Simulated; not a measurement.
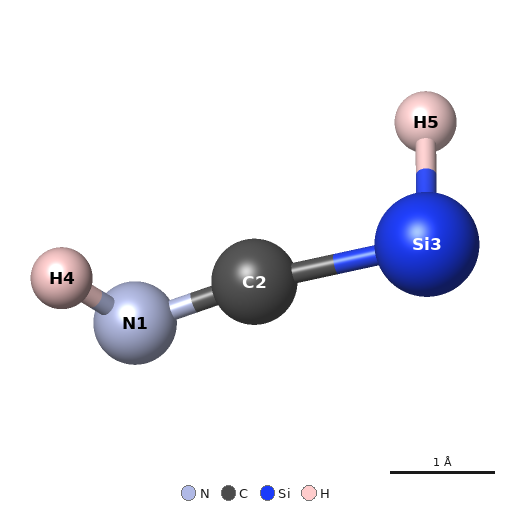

Atoms carry their numbers in the input. The species has charge −1 and is a spin singlet. The geometry was computed by an optimisation with PBE0-D4/def2-TZVPD. No frequency run is at hand to confirm it as a minimum.

What are the angles C2–N1–H4, N1–C2–Si3, C2–Si3–H5?

```csv
angle,degrees
C2–N1–H4,113.3
N1–C2–Si3,173.2
C2–Si3–H5,90.9
```

The PBE0-D4/def2-TZVPD run behind this (5 atoms in its input) took 25 s of wall time on 2 threads of Arm Neoverse V2. The host was shared, so the time is rough. The program was a development build.
